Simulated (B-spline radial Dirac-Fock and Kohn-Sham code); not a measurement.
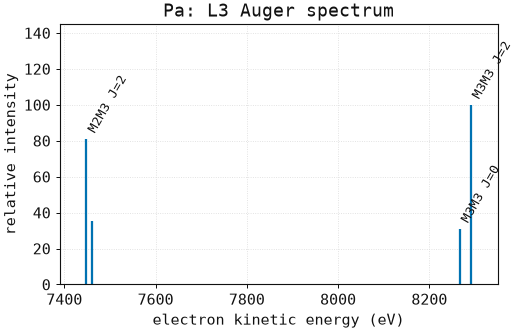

The Auger multiplet of an L3 hole with both final holes in M23, lines labelled by the leading pair of holes and J, as sticks. Kinetic energies count from the vacuum level; very weak lines are left out. Lines are named by their largest jj component, which in light atoms can differ from the customary names. It refers to atomic Pa, configuration [Rn] 5f2 6d3, which is not the ground configuration. Method: Dirac–Fock ΔSCF energies in intermediate coupling of the two holes, Coulomb rates, valence shells as spectators (computed with a B-spline radial atomic code).

The strongest line is L3-M3M3 J=2 at 8.2906 keV (40 % of the multiplet), followed by L3-M2M3 J=2 at 7.4484 keV (33 %), L3-M2M3 J=1 at 7.4606 keV (14 %), L3-M3M3 J=0 at 8.2663 keV (13 %). The lines shown span 7.448 keV to 8.291 keV.
